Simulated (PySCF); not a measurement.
**CH2NOSn (SMILES O=C=[N][SnH2]) at UHF/ANO-RCC-VDZ (sfX2C)**

What is the vertical doublet–quartet gap of CH2NOSn at UHF/ANO-RCC-VDZ (sfX2C)? 

The results are computed with PySCF 2.14.0.

### Step 1. The molecule

CH2NOSn has 6 atoms, charge 0, and is taken as a doublet. SMILES: `O=C=[N][SnH2]`. The coordinates come from a PBE0-D4/def2-TZVP relaxation.

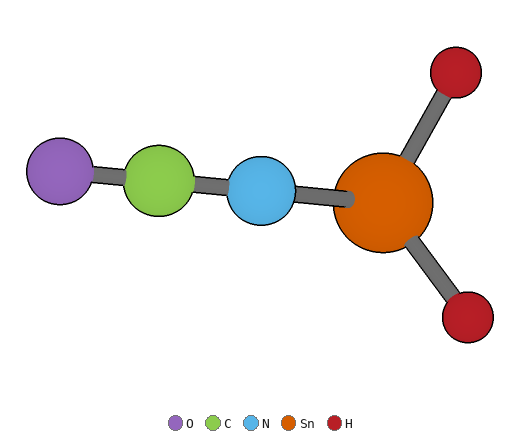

Viewed from a chosen angle; oxygen purple, carbon green, nitrogen blue, tin orange, hydrogen red.

### Step 2. A single-point energy at UHF/ANO-RCC-VDZ (sfX2C)

geometry.xyz

```xyz
6

O      1.570300    -2.129800     1.227400
C      1.069400    -1.201300     0.724700
N      0.608600    -0.217300     0.215700
Sn    -1.068500     0.526400    -0.649600
H     -0.474600     1.299100    -2.067100
H     -1.663100     1.659000     0.502600
```

job.py

```python
from pyscf import gto

mol = gto.Mole()
mol.atom = 'geometry.xyz'
mol.charge = 0
mol.max_memory = 1860
mol.spin = 1
mol.basis = 'ano-rcc-vdz'
mol.verbose = 3
mol.build()

myscf = mol.UHF()
myscf = myscf.sfx2c1e()
myscf.conv_tol = 1e-10
myscf.kernel()
if not myscf.converged:
    myscf = myscf.newton().run(myscf.mo_coeff, myscf.mo_occ)

energy = myscf.e_tot
print('E(%s) = %.9f' % ('HF', energy))
```

On the command line:

```
$ OMP_NUM_THREADS=1 python job.py
```

What it wrote:

```text
converged SCF energy = -6342.08718172342  <S^2> = 0.75294944  2S+1 = 2.0029473
E(HF) = -6342.087181723
```

Run time: 8.4 s. Hardware: 1 thread of Arm Neoverse V1, shared host; peak memory 0.17 GiB.

### Step 3. The quartet at the same level

calc.py

```python
from pyscf import gto

system = gto.Mole()
system.atom = '''
O    1.570300  -2.129800   1.227400
C    1.069400  -1.201300   0.724700
N    0.608600  -0.217300   0.215700
Sn  -1.068500   0.526400  -0.649600
H   -0.474600   1.299100  -2.067100
H   -1.663100   1.659000   0.502600
'''
system.verbose = 4
system.spin = 3
system.charge = 0
system.max_memory = 1860
system.basis = 'ano-rcc-vdz'
system.build()

mf = system.UHF()
mf = mf.sfx2c1e()
mf.conv_tol = 1e-10
mf.kernel()
if not mf.converged:
    mf = mf.newton().run(mf.mo_coeff, mf.mo_occ)

e_tot = mf.e_tot
print('E(%s) = %.9f' % ('HF', e_tot))
```

On the command line:

```
$ OMP_NUM_THREADS=1 python calc.py
```

What it wrote:

```text
PySCF version 2.14.0

[INPUT] num. atoms = 6
[INPUT] num. electrons = 73
[INPUT] charge = 0
[INPUT] spin (= nelec alpha-beta = 2S) = 3
[INPUT] symmetry False subgroup None
[INPUT] Mole.unit = angstrom
[INPUT] Symbol           X                Y                Z      unit          X                Y                Z       unit  Magmom
[INPUT]  1 O      1.570300000000  -2.129800000000   1.227400000000 AA    2.967436933405  -4.024738700099   2.319449845291 Bohr   0.0
[INPUT]  2 C      1.069400000000  -1.201300000000   0.724700000000 AA    2.020873117610  -2.270127993440   1.369484522472 Bohr   0.0
[INPUT]  3 N      0.608600000000  -0.217300000000   0.215700000000 AA    1.150087319410  -0.410637486868   0.407613925069 Bohr   0.0
[INPUT]  4 Sn    -1.068500000000   0.526400000000  -0.649600000000 AA   -2.019172364098   0.994751831971  -1.227566090517 Bohr   0.0
[INPUT]  5 H     -0.474600000000   1.299100000000  -2.067100000000 AA   -0.896864018719   2.454943208422  -3.906252872088 Bohr   0.0
[INPUT]  6 H     -1.663100000000   1.659000000000   0.502600000000 AA   -3.142803517764   3.135055640653   0.949776350206 Bohr   0.0

nuclear repulsion = 282.96684830181
number of shells = 11
number of NR pGTOs = 283
number of NR cGTOs = 62
basis = ano-rcc-vdz
ecp = {}

******** <class 'pyscf.x2c.sfx2c1e.sfX2C1eUHF'> ********
method = sfX2C1eUHF
initial guess = minao
damping factor = 0
level_shift factor = 0
DIIS = <class 'pyscf.scf.diis.CDIIS'>
diis_start_cycle = 1
diis_space = 8
diis_damp = 0
SCF conv_tol = 1e-10
SCF conv_tol_grad = None
SCF max_cycles = 50
direct_scf = True
direct_scf_tol = 1e-13
number electrons alpha = 38  beta = 35

******** <class 'pyscf.x2c.sfx2c1e.SpinFreeX2CHelper'> ********
approx = 1e
xuncontract = 1
Set gradient conv threshold to 1e-05
init E= -6342.74836236121
[... the frontier-level lines of each cycle are left out ...]

[... 5 lines left out ...]
[... 5 lines left out ...]
[... 122 lines left out ...]
converged SCF energy = -6341.87589957625  <S^2> = 3.8995603  2S+1 = 4.0740939
E(HF) = -6341.875899576
```

Run time: 8.7 s. Hardware: 1 thread of Arm Neoverse V1, shared host; peak memory 0.17 GiB.

### Step 4. Results

Level: UHF/ANO-RCC-VDZ (sfX2C).

| quantity | value |
| --- | --- |
| doublet: total energy | -6342.08718 Eh |
| doublet: dipole moment | 4.98 D |
| doublet: HOMO energy (highest over α and β) | -9.39 eV |
| doublet: LUMO energy (lowest over α and β) | -0.74 eV |
| doublet: ⟨S²⟩ | 0.753 |
| quartet: total energy | -6341.87590 Eh |
| quartet: dipole moment | 4.22 D |
| quartet: HOMO energy (highest over α and β) | -3.97 eV |
| quartet: LUMO energy (lowest over α and β) | -2.13 eV |
| quartet: ⟨S²⟩ | 3.900 |
| vertical energy of the quartet above the doublet | 5.749 eV |

At this shape the quartet lies 5.75 eV (133 kcal/mol) above the doublet. Mulliken charges (doublet) run from -0.82 on N3 to +0.90 on Sn4. ⟨S²⟩ (quartet) is 3.90 where a pure quartet has 3.75: the reference is spin-contaminated. Mulliken charges (quartet) run from -0.24 on N3 to +0.53 on C2; they depend strongly on the basis.
